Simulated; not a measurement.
**Scatterers in a linear Ti chain**

Which defect blocks the current most, and in which spin?

Method: DFT PBEsol, plane waves, PAW; relaxation of a chain's period, in the first sound run; inputs show where later runs differ.

### 1. The structure

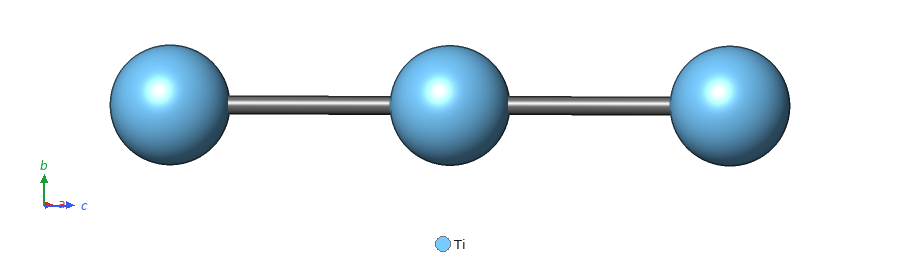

The starting structure, seen from the side, with the c axis across the page (titanium blue). 1×1×2 cells are drawn. Some periodic images of atoms are drawn too.

The cell holds 1 atom: 1 Ti. Its edges and angles: a = 7.500 Å, b = 7.500 Å, c = 2.976 Å, α = 90.0°, β = 90.0°, γ = 90.0°. Vacuum lies along a and b. The structure's axis is c.

### 2. Relaxation of atoms and period

Band widths follow the bond lengths, so the chain is relaxed first. The atoms and the third cell vector are free; the box across stays fixed as vacuum. Moments are seeded so that a magnetic state can form if it lies lower. A Fermi-Dirac smearing is set since the result may be a metal. The pressure printed is a third of the stress's trace over the whole box, vacuum included; only the stress along the axis is relaxed.

input.yaml reads:

```yaml
crystal:
  lattice:
    - [7.5, 0.0, 0.0]
    - [0.0, 7.5, 0.0]
    - [0.0, 0.0, 2.976]
  atoms:
    - { symbol: Ti, position: [0.5, 0.5, 0.0], spin: 2.0 }
magnetization:
  spin_polarized: true
kpoints:
  mp_grid: { grid: [1, 1, 27] }
scf:
  occupations: { method: fermi_dirac, width: 0.05 }
hamiltonian:
  xc: pbesol
relax:
  cell: { fix: [a, b, alpha, beta, gamma] }
  max_steps: 60
```

On the command line:

```
dft run input.yaml --threads 4 --pin off --max-ram 8192MiB --backend cpu --events-out ev --progress --plain --runs-dir out
```

Numbers of over 12 decimals in the logs are rounded to 6 here.

Log:

```text
Engine: dft, x86_64-unknown-linux-gnu
Pseudopotentials: kind: paw
Pseudopotential: Ti, paw, valence charge 12, recommended cutoff 420 eV (normal), Ti.paw
Functional definition: PBEsol
  exchange = pbesol_x
  correlation = pbesol_c
Crystal: 1 atoms, lattice volume = 167.400 Å³
Basis set: ecut = 420 eV, 3265 PW (Γ), exchange–correlation on 108×108×40 points (8 copies of the dense FFT grid, shifted against one another)
Bands: 11, of which v1, the nominal top of the filled ones, is band 6 counted from 1 (5 counted from 0)
Symmetry: 16 space group operations
Space group: P4/mmm (ITA 123), of the structure as read, at distance tolerance 5.5e-5 Å
Magnetic group: BNS 123.339 (UNI 999), of the structure as read, at distance tolerance 5.5e-5 Å
k-points: 14 of 27
Non-local potential: Ti, projectors of the file, l = 0: 3, l = 1: 2, l = 2: 3, l = 3: 1
PAW form: soft (Blöchl's): semilocal exchange-correlation on the pseudo side does not see the compensation charge
PAW frozen core: Ti, regenerated for the run's functional, and the local potential with it (the file was generated under x = pbe(κ = 0.804, μ = 0.219515), c = pbe(β = 0.066725))
PAW one-centre angular grid: Ti, 590 points (default); XC on 64 Gauss nodes
Initial density: superposition of atomic densities (neutral atoms: chi_scale 0, normalization atom)
Starting moments: Σ|m| = 2 μB on 1 of 1 site
Initial wavefunctions: pseudopotential atomic-orbital guess
Functional: x = pbesol(κ = 0.804, μ = 0.123457), c = pbesol(β = 0.046)
SCF iter   1: F=—  HF=-2469.392763 eV  |F-HF|=—  |Δ(HF+E_count)|=         —  Δρ=1.24e-2 (↑1.24e-2 ↓5.85e-3)  dr2=9.32e-1  dr2_m=5.08e-2  M=2.585 μB ∫|m|=2.585 μB  β_m=0.30  ethr=3.10e-3  ⟨swp⟩=5.3  Hψ=1779  notcnv=0
Mixer restart at iter 1: flushing history
preconditioner: auto → LDOS  [metal: Δε(μ)=0.028 eV  Ē_g=2.254 eV  σ=0.050 eV  W_gap=0.14  n_scr=12 (ndim 8)  ℏωp=5.7 eV  f_vac=0.556  D(μ)=4.91/eV (n_scr^D=30)]
spin=Collinear: LDOS preconditioning applied to the charge; magnetization (m = ρ↑ − ρ↓) channel mixes plain (no charge-response kernel on spin).
SCF iter   2: F=—  HF=-2469.487630 eV  |F-HF|=—  |Δ(HF+E_count)|=   9.49e-2  Δρ=8.04e-3 (↑8.04e-3 ↓4.03e-3)  dr2=4.11e-1  dr2_m=2.60e-2  M=2.671 μB ∫|m|=2.671 μB  β_m=0.57  ethr=3.10e-3  ⟨swp⟩=2.0  Hψ=632  notcnv=0  defer=2
SCF iter   3: F=—  HF=-2469.675558 eV  |F-HF|=—  |Δ(HF+E_count)|=   1.88e-1  Δρ=2.04e-3 (↑2.04e-3 ↓1.32e-3)  dr2=8.48e-3  dr2_m=1.78e-3  M=2.847 μB ∫|m|=2.847 μB  β_m=0.77  ethr=3.10e-3  ⟨swp⟩=2.3  Hψ=578  notcnv=0  defer=1
SCF iter   4: F=—  HF=-2469.702183 eV  |F-HF|=—  |Δ(HF+E_count)|=         —  Δρ=5.59e-4 (↑5.59e-4 ↓4.15e-4)  dr2=7.36e-4  dr2_m=1.52e-4  M=2.894 μB ∫|m|=2.894 μB  β_m=0.77  ethr=7.06e-5  ⟨swp⟩=2.6  Hψ=649  notcnv=0  defer=1
Mixer restart at iter 4: flushing history
SCF iter   5: F=—  HF=-2469.703230 eV  |F-HF|=—  |Δ(HF+E_count)|=   1.05e-3  Δρ=3.66e-4 (↑3.66e-4 ↓1.74e-4)  dr2=1.93e-4  dr2_m=6.36e-5  M=2.899 μB ∫|m|=2.899 μB  β_m=0.88  ethr=6.13e-6  ⟨swp⟩=2.7  Hψ=509  notcnv=0  defer=1
SCF iter   6: F=—  HF=-2469.703638 eV  |F-HF|=—  |Δ(HF+E_count)|=   4.08e-4  Δρ=2.41e-4 (↑2.41e-4 ↓5.96e-5)  dr2=3.46e-5  dr2_m=2.68e-5  M=2.900 μB ∫|m|=2.900 μB  β_m=0.94  ethr=1.61e-6  ⟨swp⟩=2.6  Hψ=484  notcnv=0  defer=1
SCF iter   7: F=—  HF=-2469.703707 eV  |F-HF|=—  |Δ(HF+E_count)|=   6.92e-5  Δρ=1.78e-4 (↑1.78e-4 ↓2.60e-5)  dr2=1.53e-5  dr2_m=1.28e-5  M=2.900 μB ∫|m|=2.900 μB  β_m=0.97  ethr=2.88e-7  ⟨swp⟩=2.0  Hψ=466  notcnv=0  defer=1
SCF iter   8: F=—  HF=-2469.703766 eV  |F-HF|=—  |Δ(HF+E_count)|=   5.84e-5  Δρ=1.26e-4 (↑1.26e-4 ↓2.21e-5)  dr2=1.01e-5  dr2_m=6.57e-6  M=2.900 μB ∫|m|=2.900 μB  β_m=0.47  ethr=1.28e-7  ⟨swp⟩=2.0  Hψ=510  notcnv=0  defer=1
SCF iter   9: F=—  HF=-2469.703804 eV  |F-HF|=—  |Δ(HF+E_count)|=   3.83e-5  Δρ=9.04e-5 (↑9.04e-5 ↓8.28e-6)  dr2=3.47e-6  dr2_m=3.37e-6  M=2.900 μB ∫|m|=2.900 μB  β_m=0.64  ethr=8.39e-8  ⟨swp⟩=2.0  Hψ=496  notcnv=0  defer=1
SCF iter  10: F=—  HF=-2469.703838 eV  |F-HF|=—  |Δ(HF+E_count)|=   3.40e-5  Δρ=3.80e-5 (↑3.80e-5 ↓6.91e-6)  dr2=8.88e-7  dr2_m=5.78e-7  M=2.899 μB ∫|m|=2.899 μB  β_m=0.87  ethr=2.89e-8  ⟨swp⟩=2.6  Hψ=573  notcnv=0  defer=1
SCF iter  11: F=—  HF=-2469.703846 eV  |F-HF|=—  |Δ(HF+E_count)|=   7.89e-6  Δρ=8.22e-6 (↑8.22e-6 ↓2.48e-6)  dr2=4.56e-8  dr2_m=3.52e-8  M=2.899 μB ∫|m|=2.899 μB  β_m=0.93  ethr=7.40e-9  ⟨swp⟩=3.2  Hψ=611  notcnv=0  defer=1
SCF iter  12: F=-2469.703846 eV  HF=-2469.703846 eV  |F-HF|=6.53e-9  |Δ(HF+E_count)|=   2.73e-7  Δρ=2.74e-6 (↑2.74e-6 ↓8.84e-7)  dr2=1.41e-8  dr2_m=1.82e-9  M=2.899 μB ∫|m|=2.899 μB  ethr=3.80e-10  ⟨swp⟩=2.0  Hψ=1201  notcnv=0
SCF 1 converged in 12 iterations: F = -2469.703846 eV  dr2 = 1.41e-8
  greatest PAW one-centre occupation: 0.999 electrons in one spin orbital (limit 2), on the Ti atom at site 0 (counted from 0), in its partial waves of l = 0
relax step   1: F+E_penalty+E_count = -2469.70384616 eV  Δ(F+E_penalty+E_count) = +0.000e0 eV  max|allowed force component| = 0.000e0 eV/Å  Δτ_max = 0.0000 Å  P = -1.035 GPa  Ω = 167.400 Å³  fix = [a, b, alpha, beta, gamma]  reactions: a -0.299, b -0.299 GPa  (12 SCF iters, dr2 threshold 1.00e-7 eV, accepted)
Crystal: 1 atoms, lattice volume = 160.331 Å³
Basis set: ecut = 420 eV, 3145 PW (Γ), exchange–correlation on 108×108×40 points (8 copies of the dense FFT grid, shifted against one another)
Initial density: handed on by an earlier stage of this run
Starting moments: Σ|m| = 2 μB on 1 of 1 site; this step starts from the density that it was given
Initial wavefunctions: those handed on with the density
iter 1 solved again at ethr=5.25e-5 eV; its pass at ethr=3.10e-3 eV (dr2=6.30e-3 eV) is discarded
SCF iter   1: F=—  HF=-2469.802969 eV  |F-HF|=—  |Δ(HF+E_count)|=         —  Δρ=1.97e-3 (↑1.97e-3 ↓6.85e-4)  dr2=6.93e-3  dr2_m=1.75e-3  M=2.893 μB ∫|m|=2.893 μB  β_m=0.30  ethr=5.25e-5  ⟨swp⟩=1.4  Hψ=2217  notcnv=0
preconditioner: auto → LDOS  [metal: Δε(μ)=0.055 eV  Ē_g=2.610 eV  σ=0.050 eV  W_gap=0.25  n_scr=12 (ndim 8)  ℏωp=5.9 eV  f_vac=0.583  D(μ)=3.78/eV (n_scr^D=20)]
spin=Collinear: LDOS preconditioning applied to the charge; magnetization (m = ρ↑ − ρ↓) channel mixes plain (no charge-response kernel on spin).
SCF iter   2: F=—  HF=-2469.803769 eV  |F-HF|=—  |Δ(HF+E_count)|=   8.00e-4  Δρ=1.50e-3 (↑1.50e-3 ↓4.41e-4)  dr2=3.49e-3  dr2_m=9.60e-4  M=2.899 μB ∫|m|=2.899 μB  β_m=0.65  ethr=5.25e-5  ⟨swp⟩=1.1  Hψ=311  notcnv=0
[...]
SCF iter   3: F=—  HF=-2469.889564 eV  |F-HF|=—  |Δ(HF+E_count)|=   3.05e-3  Δρ=4.33e-4 (↑4.33e-4 ↓3.14e-4)  dr2=1.89e-4  dr2_m=1.25e-4  M=3.001 μB ∫|m|=3.001 μB  β_m=0.81  ethr=4.36e-5  ⟨swp⟩=2.0  Hψ=469  notcnv=0
SCF iter   4: F=—  HF=-2469.890329 eV  |F-HF|=—  |Δ(HF+E_count)|=   7.65e-4  Δρ=1.35e-4 (↑1.35e-4 ↓7.64e-5)  dr2=1.96e-5  dr2_m=9.13e-6  M=3.014 μB ∫|m|=3.014 μB  β_m=0.83  ethr=1.58e-6  ⟨swp⟩=2.6  Hψ=524  notcnv=0
SCF iter   5: F=—  HF=-2469.890403 eV  |F-HF|=—  |Δ(HF+E_count)|=   7.38e-5  Δρ=3.32e-5 (↑3.32e-5 ↓2.74e-5)  dr2=8.43e-7  dr2_m=1.11e-6  M=3.019 μB ∫|m|=3.019 μB  β_m=0.92  ethr=1.64e-7  ⟨swp⟩=2.2  Hψ=459  notcnv=0
SCF iter   6: F=—  HF=-2469.890406 eV  |F-HF|=—  |Δ(HF+E_count)|=   2.90e-6  Δρ=1.28e-5 (↑1.28e-5 ↓1.00e-5)  dr2=2.69e-7  dr2_m=1.44e-7  M=3.019 μB ∫|m|=3.019 μB  β_m=0.96  ethr=7.03e-9  ⟨swp⟩=2.4  Hψ=450  notcnv=0
SCF iter   7: F=-2469.890406 eV  HF=-2469.890406 eV  |F-HF|=5.63e-9  |Δ(HF+E_count)|=   3.62e-7  Δρ=2.50e-6 (↑2.50e-6 ↓8.72e-7)  dr2=1.43e-8  dr2_m=1.94e-9  M=3.019 μB ∫|m|=3.019 μB  ethr=8.33e-10  ⟨swp⟩=2.8  Hψ=1129  notcnv=0
SCF 3 converged in 7 iterations: F = -2469.890406 eV  dr2 = 1.43e-8
relax step   3: F+E_penalty+E_count = -2469.89040648 eV  Δ(F+E_penalty+E_count) = -8.483e-2 eV  max|allowed force component| = 0.000e0 eV/Å  Δτ_max = 0.0000 Å  P = -0.586 GPa  Ω = 152.170 Å³  energy of the carried Pulay correction = +8.063e-5 eV  fix = [a, b, alpha, beta, gamma]  reactions: a -0.274, b -0.274 GPa  (7 SCF iters, dr2 threshold 1.00e-7 eV, accepted)
[...]
relax step   4: F+E_penalty+E_count = -2469.91549763 eV  Δ(F+E_penalty+E_count) = -2.509e-2 eV  max|allowed force component| = 0.000e0 eV/Å  Δτ_max = 0.0000 Å  P = -0.052 GPa  Ω = 144.009 Å³  energy of the carried Pulay correction = +1.274e-4 eV  fix = [a, b, alpha, beta, gamma]  reactions: a -0.274, b -0.274 GPa  (7 SCF iters, dr2 threshold 1.00e-7 eV, accepted)
[...]
relax step   5: F+E_penalty+E_count = -2469.91741189 eV  Δ(F+E_penalty+E_count) = -1.914e-3 eV  max|allowed force component| = 0.000e0 eV/Å  Δτ_max = 0.0000 Å  P = -0.166 GPa  Ω = 145.425 Å³  energy of the carried Pulay correction = +1.191e-4 eV  fix = [a, b, alpha, beta, gamma]  reactions: a -0.273, b -0.273 GPa  (6 SCF iters, dr2 threshold 1.00e-7 eV, accepted)
Basis set: ecut = 420 eV, 2857 PW (Γ), exchange–correlation on 108×108×36 points (8 copies of the dense FFT grid, shifted against one another)
Initial wavefunctions: pseudopotential atomic-orbital guess (no wavefunctions were taken with the density)
iter 1 solved again at ethr=1.28e-7 eV; its pass at ethr=3.10e-3 eV (dr2=1.54e-5 eV) is discarded
SCF iter   1: F=—  HF=-2469.917160 eV  |F-HF|=—  |Δ(HF+E_count)|=         —  Δρ=2.92e-5 (↑2.81e-5 ↓2.92e-5)  dr2=9.93e-7  dr2_m=1.22e-7  M=3.036 μB ∫|m|=3.036 μB  β_m=0.65  ethr=1.28e-7  ⟨swp⟩=2.9  Hψ=2725  notcnv=0
preconditioner: auto → LDOS  [metal: Δε(μ)=0.075 eV  Ē_g=2.976 eV  σ=0.050 eV  W_gap=0.35  n_scr=8 (ndim 8)  ℏωp=6.2 eV  f_vac=0.591  D(μ)=2.09/eV (n_scr^D=8)]
spin=Collinear: LDOS preconditioning applied to the charge; magnetization (m = ρ↑ − ρ↓) channel mixes plain (no charge-response kernel on spin).
SCF iter   2: F=—  HF=-2469.917160 eV  |F-HF|=—  |Δ(HF+E_count)|=   1.54e-7  Δρ=1.54e-5 (↑1.54e-5 ↓1.11e-5)  dr2=6.77e-7  dr2_m=2.93e-8  M=3.036 μB ∫|m|=3.036 μB  β_m=0.50  ethr=8.28e-9  ⟨swp⟩=2.3  Hψ=483  notcnv=0
SCF iter   3: F=—  HF=-2469.917160 eV  |F-HF|=—  |Δ(HF+E_count)|=   9.66e-8  Δρ=6.61e-6 (↑5.74e-6 ↓6.61e-6)  dr2=1.49e-7  dr2_m=4.05e-9  M=3.036 μB ∫|m|=3.036 μB  β_m=0.68  ethr=5.64e-9  ⟨swp⟩=1.4  Hψ=332  notcnv=0
SCF iter   4: F=—  HF=-2469.917160 eV  |F-HF|=—  |Δ(HF+E_count)|=   4.50e-8  Δρ=2.58e-6 (↑2.23e-6 ↓2.58e-6)  dr2=2.09e-8  dr2_m=7.06e-10  M=3.036 μB ∫|m|=3.036 μB  β_m=0.84  ethr=1.24e-9  ⟨swp⟩=1.8  Hψ=356  notcnv=0
SCF iter   5: F=—  HF=-2469.917160 eV  |F-HF|=—  |Δ(HF+E_count)|=   1.00e-8  Δρ=5.70e-7 (↑5.40e-7 ↓5.70e-7)  dr2=8.17e-10  dr2_m=9.30e-11  M=3.036 μB ∫|m|=3.036 μB  β_m=0.92  ethr=1.74e-10  ⟨swp⟩=1.8  Hψ=371  notcnv=0
SCF iter   6: F=—  HF=-2469.917160 eV  |F-HF|=—  |Δ(HF+E_count)|=  7.91e-10  Δρ=1.43e-7 (↑1.43e-7 ↓1.18e-7)  dr2=1.10e-10  dr2_m=2.26e-12  M=3.036 μB ∫|m|=3.036 μB  β_m=0.82  ethr=6.81e-12  ⟨swp⟩=2.5  Hψ=437  notcnv=0
SCF iter   7: F=—  HF=-2469.917160 eV  |F-HF|=—  |Δ(HF+E_count)|=  4.55e-12  Δρ=2.03e-8 (↑2.03e-8 ↓1.99e-8)  dr2=9.85e-13  dr2_m=3.94e-13  M=3.036 μB ∫|m|=3.036 μB  β_m=0.91  ethr=1.00e-12  ⟨swp⟩=1.8  Hψ=370  notcnv=0
SCF iter   8: F=-2469.917160 eV  HF=-2469.917160 eV  |F-HF|=9.09e-13  |Δ(HF+E_count)|=  3.18e-12  Δρ=5.78e-9 (↑5.78e-9 ↓5.60e-9)  dr2=5.23e-14  dr2_m=2.91e-14  M=3.036 μB ∫|m|=3.036 μB  ethr=1.00e-12  ⟨swp⟩=3.6  Hψ=1066  notcnv=0
SCF 6 converged in 8 iterations: F = -2469.917160 eV  dr2 = 5.23e-14
relax step   6: F+E_penalty+E_count = -2469.91715995 eV  Δ(F+E_penalty+E_count) = +2.519e-4 eV  max|allowed force component| = 0.000e0 eV/Å  Δτ_max = 0.0000 Å  P = -0.165 GPa  Ω = 145.425 Å³  fix = [a, b, alpha, beta, gamma]  reactions: a -0.272, b -0.272 GPa  stress off target by 4.92e-2 GPa on what of the cell is left free  SCF on the basis re-selected at this cell (its energy is not comparable with the rows above)  (8 SCF iters)
basis re-selected at this cell: Δ(F+E_penalty+E_count) = +2.519e-4 eV, ΔP = +0.001 GPa vs the last step (what re-selecting the basis moved, of the pressure what is left beyond the Pulay correction that the steps carried, after the strain that the cell walked since its last selection, with what the two solves' SCF thresholds leave and, on support functions, any second-order correction that the steps lacked; it is no measure of the basis error at this ecutwfc). The dense FFT grid was sized anew with the basis: this SCF ran on 54×54×18 points, the steps before it on 54×54×20, so part of this shift can come from that change (see relax.cell in the input reference). [rest of the remark cut]
SCF converged after 8 iterations
Magnetization: 3.0360 μB (7.5180 up, 4.4820 down)
Absolute magnetization: 3.0360 μB (∫|ρ↑−ρ↓|, with the PAW one-centre terms)
Spin contamination: 0.0018 ħ² per cell (⟨S²⟩ above its minimum at these occupations)
Per-site moments (μB) at R_I (Å): [(1.909715, 1.066452)]
Free energy (F): -2469.917160 eV
Harris-Foulkes:  -2469.917160 eV  (|F-HF|=9.09e-13)
Internal energy: -2469.899203 eV  (E = F + TS)
E sigma→0 (E₀):  -2469.908181 eV
Entropy (-TS):   -0.017957 eV (-17.957 meV/atom)
Fermi energy:    -1.283393 eV
--- Per-component energies (eV) ---
  E_band       = -330.669415
  E_kinetic    = 271.359093
  E_local      = -2371.138226  (includes V_loc(G=0)·N_el)
  E_nonlocal   = 15.482088
  E_hartree    = 1022.650671
  E_xc         = -92.981731
  E_vxc        = -116.604549  (∫ρ·V_xc dr)
  E_paw        = -1025.538514  (= ΣΔE_a)
  E_vpaw       = -175.069279  (= ΣTr[D̂ρ^β])
  E_aug_tail   = 0.000114  (compensation charges beyond the density's cutoff)
  E_ewald      = -289.872084
  E_core_change = 0.139384  (= ΣΔE_core)
  E_smearing   = -0.017957  (= −TS)
  E_closure    = -0.000000  (closes the sum)
  Σ components = -2469.917160   (vs F -2469.917160, Δ=0.00e0)
--- Forces (eV/Å), atoms counted from 1 ---
  atom   1  Ti     0.00000000     0.00000000     0.00000000
  max |Σ_I F_I| component: 8.84e-29 eV/Å
--- Stress (GPa, compression-positive) ---
       -0.272162       0.000000       0.000000
        0.000000      -0.272162       0.000000
        0.000000       0.000000       0.049243
  P = ⅓ Tr σ = -0.1650 GPa (-1.650 kbar)
--- Relaxed structure (5 steps of the walk, 5 accepted, 1 SCFs on fresh bases) ---
  F+E_penalty+E_count = -2469.91715995 eV   max|allowed force component| = 0.000e0 eV/Å   (the final SCF, on the basis selected at the relaxed cell)
  cell:  # Å, volume = 145.4253 Å³
    - [7.5, 0.0, 0.0]
    - [0.0, 7.5, 0.0]
    - [0.0, 0.0, 2.585338]
  atoms:
    - { symbol: Ti, position: [0.5, 0.5, 0.0] }
```

Wall time 3.2 s (4 threads of AMD EPYC 9R45, shared host); peak memory 0.49 GiB.

The steps of the relaxation:

```csv
step,energy less that of the first step (eV),largest force component (eV/Å),pressure (GPa),volume (Å³)
1,0.0000,0.0000,-1.03,167.40
2,-0.1017,0.0000,-0.87,160.33
3,-0.1866,0.0000,-0.59,152.17
4,-0.2117,0.0000,-0.05,144.01
5,-0.2136,0.0000,-0.17,145.43
6*,-0.2133,0.0000,-0.17,145.43
```

Relaxation steps marked * repeat the geometry before them on a plane-wave basis chosen anew for their cell, so energy and pressure can jump there.

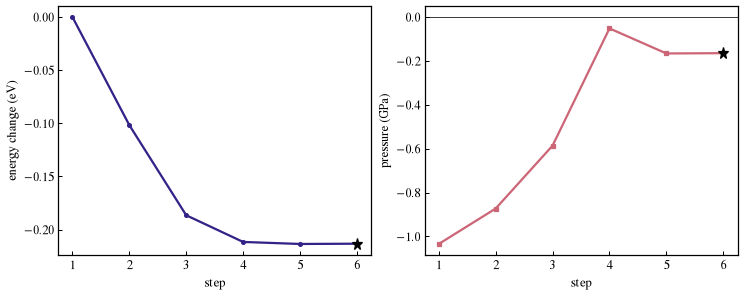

Energy and pressure along the relaxation. Stars mark steps on a basis chosen anew.

| cell as run | before | after | change |
| --- | --- | --- | --- |
| c (Å) | 2.976 | 2.585 | -13.1 % |

The relaxed structure:

```xyz
1
Lattice="7.5000 0.0000 0.0000 0.0000 7.5000 0.0000 0.0000 0.0000 2.5853" Properties=species:S:1:pos:R:3
Ti    3.7500    3.7500    0.0000
```

Numbers from this step:

```yaml
energy_at_zero_smearing: -2469.9082 eV
total_moment: 3.036 μB
absolute_moment: 3.036 μB
cell_length_along_the_wire: 2.585 Å
```

Site moment by atom:

| atom | site moment (μB) |
| --- | --- |
| Ti1 | 1.91 |

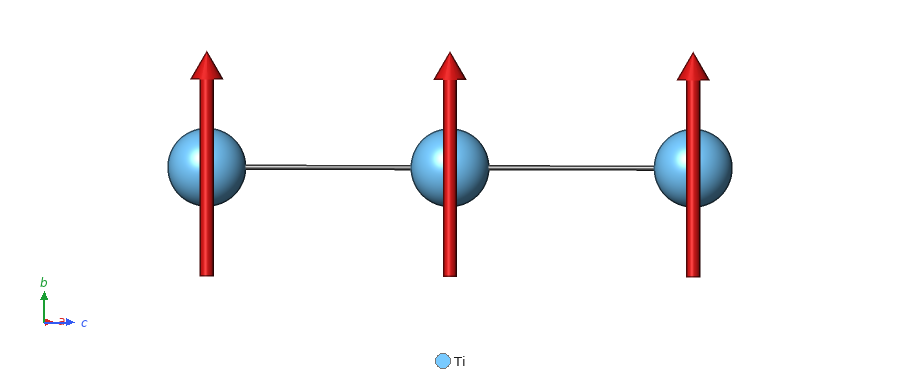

Site moment as arrows, the longest 1.91 μB. Up and down stand for the sign. Arrows give size and sign along the axis of quantisation, drawn up and down the page. 1×1×2 cells are drawn. Some periodic images of atoms are drawn too.

The cell's length comes to 2.585 Å with an absolute moment of 3.04 μB a cell. That is -13 % against the start, more than a small adjustment.

(Part 1 of 7 ends here.)

[Logs are printed without paths, hosts, clocks, repeated set-up lines and the standing remarks that a program may print on its own settings, such as how far it seeks lower states.]

[Hosts, paths, dates, database ids (printed as entryN), source tags and the programs' standing remarks are cut or masked in the printed files.]
